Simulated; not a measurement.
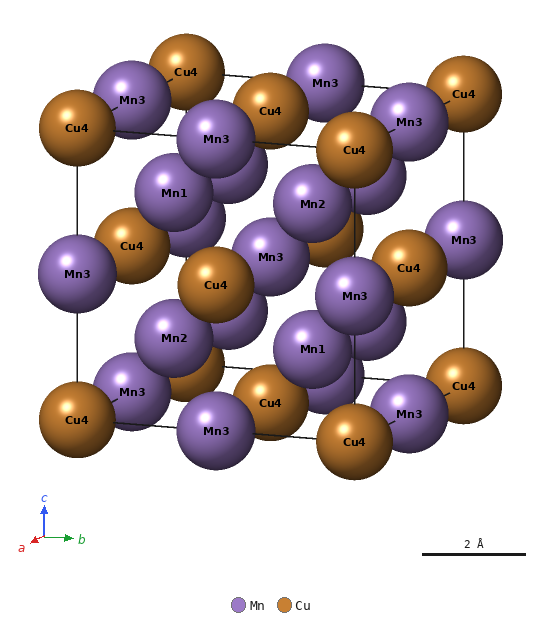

**Figure 1.** The input geometry (spheres-only view of the cell 4 times as large as that of the calculation, set on its symmetry axes, seen slightly off an axis; atoms are numbered from 1 in the order of the input).

## Run report: Mn₃Cu, single-point calculation (part 1 of 2)

The run: single-point calculation of Mn₃Cu (Fm-3m, 4 atoms in the cell). Method and program: DFT PBE, scalar-relativistic, plane waves, PAW, spin-polarised.

The structure was built on a prototype by a generator; it need not be a known phase. Figures and captions count atoms from 1; the log counts them from 0 in places.

What the program printed
```
Engine: dft, x86_64-unknown-linux-gnu
Pseudopotentials: kind: paw
Pseudopotential: Mn, paw, valence charge 15, recommended cutoff 420 eV (normal), Mn.paw
Pseudopotential: Cu, paw, valence charge 19, recommended cutoff 420 eV (normal), Cu.paw
Functional definition: PBE
  parameter kappa = 0.804
  parameter beta = 0.06672455060314922
  exchange = pbe_x(kappa = kappa, mu = beta*pi^2/3)
  correlation = pbe_c(beta = beta)
Crystal: 4 atoms, lattice volume = 48.406 Å³
Basis set: ecut = 420 eV, 941 PW (Γ), exchange–correlation on 60×60×60 points (8 copies of the dense FFT grid, shifted against one another)
Bands: 46, of which v1, the nominal top of the filled ones, is band 32 counted from 1 (31 counted from 0)
Symmetry: 48 space group operations
Space group: Fm-3m (ITA 225), of the structure as read, at distance tolerance 3.6e-5 Å
Magnetic group: BNS 225.116 (UNI 1618), of the structure as read, at distance tolerance 3.6e-5 Å
k-points: 16 of 216
Non-local potential: Mn, projectors of the file, l = 0: 3, l = 1: 2, l = 2: 3, l = 3: 1
Non-local potential: Cu, projectors of the file, l = 0: 3, l = 1: 2, l = 2: 3, l = 3: 1
PAW form: soft (Blöchl's): semilocal exchange-correlation on the pseudo side does not see the compensation charge
PAW one-centre angular grid: Mn, 590 points (default); XC on 64 Gauss nodes
PAW one-centre angular grid: Cu, 590 points (default); XC on 64 Gauss nodes
Initial density: superposition of atomic densities (chi_scale 0.1, normalization cell)
Starting moments: Σ|m| = 12 μB on 3 of 4 sites
Initial wavefunctions: pseudopotential atomic-orbital guess
Functional: x = pbe(κ = 0.804, μ = 0.2195149727645171), c = pbe(β = 0.06672455060314922)
SCF iter   1: F=—  HF=-18329.221439 eV  |F-HF|=—  |Δ(HF+E_count)|=         —  Δρ=4.54e-1 (↑3.78e-1 ↓4.54e-1)  dr2=2.83e2  dr2_m=4.20e0  M=7.630 μB ∫|m|=7.988 μB  β_m=0.30  ethr=3.10e-3  ⟨swp⟩=4.6  Hψ=4568  notcnv=0  defer=8
preconditioner: auto → Kerker (q_TF=auto, 2.858 Å⁻¹)  [metal: Δε(μ)=0.003 eV  Ē_g=8.391 eV  σ=0.100 eV  W_gap=0.02  n_scr=14 (ndim 8)  ℏωp=30.2 eV  f_vac=0.000  D(μ)=9.10/eV (n_scr^D=168)]
spin=Collinear: Kerker preconditioning applied to the charge; magnetization (m = ρ↑ − ρ↓) channel mixes plain (no charge-response kernel on spin).
SCF iter   2: F=—  HF=-18337.522580 eV  |F-HF|=—  |Δ(HF+E_count)|=    8.30e0  Δρ=2.75e-1 (↑2.75e-1 ↓1.97e-1)  dr2=5.16e1  dr2_m=5.36e0  M=7.879 μB ∫|m|=8.135 μB  β_m=0.30  ethr=3.10e-3  ⟨swp⟩=4.0  Hψ=5186  notcnv=0  defer=134
SCF iter   3: F=—  HF=-18321.140392 eV  |F-HF|=—  |Δ(HF+E_count)|=    1.64e1  Δρ=1.35e-1 (↑1.35e-1 ↓9.46e-2)  dr2=1.09e1  dr2_m=1.86e0  M=9.246 μB ∫|m|=9.443 μB  β_m=0.30  ethr=3.10e-3  ⟨swp⟩=3.0  Hψ=3865  notcnv=0  defer=139
SCF iter   4: F=—  HF=-18319.148051 eV  |F-HF|=—  |Δ(HF+E_count)|=    1.99e0  Δρ=6.07e-2 (↑6.07e-2 ↓5.03e-2)  dr2=2.09e-1  dr2_m=1.30e0  M=9.643 μB ∫|m|=9.883 μB  β_m=0.30  ethr=3.10e-3  ⟨swp⟩=3.0  Hψ=3287  notcnv=0  defer=141
SCF iter   5: F=—  HF=-18319.350319 eV  |F-HF|=—  |Δ(HF+E_count)|=   2.02e-1  Δρ=4.95e-2 (↑4.84e-2 ↓4.95e-2)  dr2=7.41e-2  dr2_m=1.05e0  M=9.296 μB ∫|m|=9.546 μB  β_m=0.30  ethr=3.26e-4  ⟨swp⟩=2.0  Hψ=2465  notcnv=0  defer=142
Mixer restart at iter 5: flushing history
spin-set hold released at iteration 5 (the charge has settled, or the pull on large starting moments outlasts its swing): the magnetisation degrees of freedom join the quasi-Newton model from the next iteration; the mixer history was flushed
SCF iter   6: F=—  HF=-18319.495191 eV  |F-HF|=—  |Δ(HF+E_count)|=   1.45e-1  Δρ=5.41e-2 (↑5.41e-2 ↓4.10e-2)  dr2=1.96e-1  dr2_m=9.42e-1  M=8.829 μB ∫|m|=9.095 μB  β_m=0.65  ethr=1.16e-4  ⟨swp⟩=2.0  Hψ=2663  notcnv=0  defer=142
SCF iter   7: F=—  HF=-18319.823825 eV  |F-HF|=—  |Δ(HF+E_count)|=   3.29e-1  Δρ=5.82e-2 (↑4.15e-2 ↓5.82e-2)  dr2=7.17e-1  dr2_m=9.89e-1  M=7.882 μB ∫|m|=8.177 μB  β_m=0.47  ethr=1.16e-4  ⟨swp⟩=2.1  Hψ=3030  notcnv=0  defer=143
SCF iter   8: F=—  HF=-18320.254737 eV  |F-HF|=—  |Δ(HF+E_count)|=   4.31e-1  Δρ=7.50e-2 (↑7.50e-2 ↓4.21e-2)  dr2=3.51e0  dr2_m=8.68e-1  M=6.744 μB ∫|m|=7.063 μB  β_m=0.23  ethr=1.16e-4  ⟨swp⟩=2.7  Hψ=2614  notcnv=0  defer=143
SCF iter   9: F=—  HF=-18320.322122 eV  |F-HF|=—  |Δ(HF+E_count)|=   6.74e-2  Δρ=3.32e-2 (↑3.32e-2 ↓2.25e-2)  dr2=1.12e-1  dr2_m=3.29e-1  M=6.168 μB ∫|m|=6.495 μB  β_m=0.67  ethr=1.16e-4  ⟨swp⟩=2.5  Hψ=2852  notcnv=0  defer=145
SCF iter  10: F=—  HF=-18320.443257 eV  |F-HF|=—  |Δ(HF+E_count)|=   1.21e-1  Δρ=2.04e-2 (↑1.96e-2 ↓2.04e-2)  dr2=4.35e-2  dr2_m=1.64e-1  M=5.902 μB ∫|m|=6.303 μB  β_m=0.84  ethr=1.16e-4  ⟨swp⟩=2.1  Hψ=2192  notcnv=0  defer=145
SCF iter  11: F=—  HF=-18320.594596 eV  |F-HF|=—  |Δ(HF+E_count)|=   1.51e-1  Δρ=1.75e-2 (↑1.05e-2 ↓1.75e-2)  dr2=1.35e-1  dr2_m=4.01e-2  M=5.260 μB ∫|m|=6.311 μB  β_m=0.92  ethr=6.80e-5  ⟨swp⟩=2.5  Hψ=2756  notcnv=0  defer=145
SCF iter  12: F=—  HF=-18320.651000 eV  |F-HF|=—  |Δ(HF+E_count)|=   5.64e-2  Δρ=2.14e-2 (↑2.14e-2 ↓1.38e-2)  dr2=3.86e-1  dr2_m=4.73e-2  M=4.651 μB ∫|m|=6.725 μB  β_m=0.82  ethr=6.80e-5  ⟨swp⟩=2.3  Hψ=2756  notcnv=0  defer=157
SCF iter  13: F=—  HF=-18320.652873 eV  |F-HF|=—  |Δ(HF+E_count)|=   1.87e-3  Δρ=1.88e-2 (↑1.62e-2 ↓1.88e-2)  dr2=3.84e-1  dr2_m=5.98e-2  M=4.103 μB ∫|m|=7.559 μB  β_m=0.98  ethr=6.80e-5  ⟨swp⟩=2.4  Hψ=2591  notcnv=0  defer=157
SCF iter  14: F=—  HF=-18320.693066 eV  |F-HF|=—  |Δ(HF+E_count)|=   4.02e-2  Δρ=1.27e-2 (↑1.27e-2 ↓1.01e-2)  dr2=2.98e-2  dr2_m=4.90e-2  M=4.589 μB ∫|m|=7.052 μB  β_m=0.45  ethr=6.80e-5  ⟨swp⟩=2.0  Hψ=2930  notcnv=0  defer=168
SCF iter  15: F=—  HF=-18320.752752 eV  |F-HF|=—  |Δ(HF+E_count)|=   5.97e-2  Δρ=1.55e-2 (↑6.15e-3 ↓1.55e-2)  dr2=1.11e-1  dr2_m=3.66e-2  M=4.104 μB ∫|m|=7.775 μB  β_m=0.57  ethr=4.65e-5  ⟨swp⟩=2.1  Hψ=2377  notcnv=0  defer=168
SCF iter  16: F=—  HF=-18320.863788 eV  |F-HF|=—  |Δ(HF+E_count)|=   1.11e-1  Δρ=2.09e-2 (↑2.09e-2 ↓1.77e-2)  dr2=3.78e-1  dr2_m=4.58e-2  M=3.197 μB ∫|m|=8.794 μB  β_m=0.89  ethr=4.65e-5  ⟨swp⟩=2.2  Hψ=2812  notcnv=0  defer=168  recentre
SCF iter  17: F=—  HF=-18320.718160 eV  |F-HF|=—  |Δ(HF+E_count)|=   1.46e-1  Δρ=8.63e-3 (↑8.63e-3 ↓4.78e-3)  dr2=5.98e-3  dr2_m=1.85e-2  M=4.252 μB ∫|m|=7.420 μB  β_m=0.95  ethr=4.65e-5  ⟨swp⟩=2.5  Hψ=2766  notcnv=0  defer=168
SCF iter  18: F=—  HF=-18320.792636 eV  |F-HF|=—  |Δ(HF+E_count)|=   7.45e-2  Δρ=1.21e-2 (↑1.21e-2 ↓1.15e-2)  dr2=3.07e-2  dr2_m=5.24e-2  M=3.623 μB ∫|m|=7.957 μB  β_m=0.18  ethr=9.35e-6  ⟨swp⟩=2.1  Hψ=2764  notcnv=0  defer=168  recentre
SCF iter  19: F=—  HF=-18320.785206 eV  |F-HF|=—  |Δ(HF+E_count)|=   7.43e-3  Δρ=1.07e-2 (↑1.07e-2 ↓1.06e-2)  dr2=3.39e-3  dr2_m=4.92e-2  M=3.662 μB ∫|m|=7.954 μB  β_m=0.48  ethr=9.35e-6  ⟨swp⟩=2.0  Hψ=1855  notcnv=0  defer=168
SCF iter  20: F=—  HF=-18320.849458 eV  |F-HF|=—  |Δ(HF+E_count)|=   6.43e-2  Δρ=1.34e-2 (↑6.54e-3 ↓1.34e-2)  dr2=6.31e-2  dr2_m=3.27e-2  M=3.250 μB ∫|m|=8.292 μB  β_m=0.74  ethr=5.30e-6  ⟨swp⟩=2.5  Hψ=2585  notcnv=0  defer=168
SCF iter  21: F=—  HF=-18320.862166 eV  |F-HF|=—  |Δ(HF+E_count)|=   1.27e-2  Δρ=5.61e-3 (↑4.12e-3 ↓5.61e-3)  dr2=1.04e-2  dr2_m=7.06e-3  M=2.967 μB ∫|m|=8.322 μB  β_m=0.87  ethr=5.30e-6  ⟨swp⟩=2.1  Hψ=2370  notcnv=0  defer=168
SCF iter  22: F=—  HF=-18320.802197 eV  |F-HF|=—  |Δ(HF+E_count)|=   6.00e-2  Δρ=1.37e-2 (↑1.37e-2 ↓8.96e-3)  dr2=1.85e-2  dr2_m=5.40e-2  M=3.396 μB ∫|m|=7.938 μB  β_m=0.94  ethr=5.30e-6  ⟨swp⟩=2.4  Hψ=2700  notcnv=0  defer=168  recentre
SCF iter  23: F=—  HF=-18320.861273 eV  |F-HF|=—  |Δ(HF+E_count)|=   5.91e-2  Δρ=6.56e-3 (↑6.56e-3 ↓5.39e-3)  dr2=3.46e-3  dr2_m=1.44e-2  M=2.518 μB ∫|m|=8.393 μB  β_m=0.84  ethr=5.30e-6  ⟨swp⟩=2.5  Hψ=2912  notcnv=0  defer=170
SCF iter  24: F=—  HF=-18320.865342 eV  |F-HF|=—  |Δ(HF+E_count)|=   4.07e-3  Δρ=3.99e-3 (↑3.99e-3 ↓3.74e-3)  dr2=2.12e-3  dr2_m=6.01e-3  M=2.801 μB ∫|m|=8.235 μB  β_m=0.92  ethr=5.30e-6  ⟨swp⟩=2.1  Hψ=2655  notcnv=0  defer=170
SCF iter  25: F=—  HF=-18320.861691 eV  |F-HF|=—  |Δ(HF+E_count)|=   3.65e-3  Δρ=5.37e-3 (↑5.37e-3 ↓5.05e-3)  dr2=1.46e-3  dr2_m=1.16e-2  M=2.783 μB ∫|m|=8.146 μB  β_m=0.10  ethr=3.31e-6  ⟨swp⟩=2.0  Hψ=1915  notcnv=0  defer=170
SCF iter  26: F=—  HF=-18320.866117 eV  |F-HF|=—  |Δ(HF+E_count)|=   4.43e-3  Δρ=4.76e-3 (↑4.76e-3 ↓2.54e-3)  dr2=2.48e-3  dr2_m=5.55e-3  M=2.599 μB ∫|m|=8.120 μB  β_m=0.61  ethr=2.29e-6  ⟨swp⟩=2.0  Hψ=1972  notcnv=0  defer=170
SCF iter  27: F=—  HF=-18320.862594 eV  |F-HF|=—  |Δ(HF+E_count)|=   3.52e-3  Δρ=6.37e-3 (↑6.37e-3 ↓6.19e-3)  dr2=7.78e-3  dr2_m=1.53e-2  M=2.277 μB ∫|m|=8.232 μB  β_m=0.43  ethr=2.29e-6  ⟨swp⟩=2.5  Hψ=2598  notcnv=0  defer=170  recentre
SCF iter  28: F=—  HF=-18320.870002 eV  |F-HF|=—  |Δ(HF+E_count)|=   7.41e-3  Δρ=2.10e-3 (↑2.10e-3 ↓8.42e-4)  dr2=1.10e-3  dr2_m=7.98e-4  M=2.553 μB ∫|m|=8.181 μB  β_m=0.72  ethr=2.29e-6  ⟨swp⟩=2.2  Hψ=2639  notcnv=0  defer=170
SCF iter  29: F=—  HF=-18320.869361 eV  |F-HF|=—  |Δ(HF+E_count)|=   6.40e-4  Δρ=2.25e-3 (↑2.25e-3 ↓2.21e-3)  dr2=1.78e-4  dr2_m=2.13e-3  M=2.394 μB ∫|m|=8.198 μB  β_m=0.59  ethr=1.72e-6  ⟨swp⟩=2.0  Hψ=2290  notcnv=0  defer=170
SCF iter  30: F=—  HF=-18320.870343 eV  |F-HF|=—  |Δ(HF+E_count)|=   9.81e-4  Δρ=1.20e-3 (↑1.08e-3 ↓1.20e-3)  dr2=1.39e-4  dr2_m=5.40e-4  M=2.454 μB ∫|m|=8.204 μB  β_m=0.80  ethr=2.78e-7  ⟨swp⟩=2.0  Hψ=2004  notcnv=0  defer=170
SCF iter  31: F=—  HF=-18320.870648 eV  |F-HF|=—  |Δ(HF+E_count)|=   3.05e-4  Δρ=3.19e-4 (↑2.80e-4 ↓3.19e-4)  dr2=1.07e-5  dr2_m=3.56e-5  M=2.500 μB ∫|m|=8.206 μB  β_m=0.87  ethr=2.17e-7  ⟨swp⟩=2.0  Hψ=1992  notcnv=0  defer=170
SCF iter  32: F=—  HF=-18320.870682 eV  |F-HF|=—  |Δ(HF+E_count)|=   3.40e-5  Δρ=5.55e-5 (↑3.85e-5 ↓5.55e-5)  dr2=3.84e-7  dr2_m=8.88e-7  M=2.513 μB ∫|m|=8.206 μB  β_m=0.78  ethr=1.67e-8  ⟨swp⟩=2.1  Hψ=1962  notcnv=0  defer=170
SCF iter  33: F=—  HF=-18320.870683 eV  |F-HF|=—  |Δ(HF+E_count)|=   4.65e-7  Δρ=1.20e-5 (↑7.94e-6 ↓1.20e-5)  dr2=1.26e-7  dr2_m=8.56e-9  M=2.515 μB ∫|m|=8.206 μB  β_m=0.89  ethr=6.00e-10  ⟨swp⟩=2.0  Hψ=2020  notcnv=0  defer=170
SCF iter  34: F=-18320.870683 eV  HF=-18320.870683 eV  |F-HF|=5.06e-9  |Δ(HF+E_count)|=   3.38e-9  Δρ=4.87e-6 (↑2.60e-6 ↓4.87e-6)  dr2=6.42e-9  dr2_m=4.83e-9  M=2.514 μB ∫|m|=8.205 μB  ethr=1.56e-10  ⟨swp⟩=8.5  Hψ=6081  notcnv=0
SCF 1 converged in 34 iterations: F = -18320.870683 eV  dr2 = 6.42e-9
  greatest PAW one-centre occupation: 1.000 electrons in one spin orbital (limit 2), on the Mn atom at site 1 (counted from 0), in its partial waves of l = 1
```

A run of the PBE single point behind this (4 atoms in its input) needed 6.2 s of wall time on one thread of Intel Xeon 6975P-C (Granite Rapids), with a peak memory of 0.41 GiB. Command: `dft run input.yaml --threads 1 --pin off --max-ram 2560MiB --backend cpu --events-out ev --progress --plain --runs-dir out`. The host was shared, so the time is rough. The program was a development build.
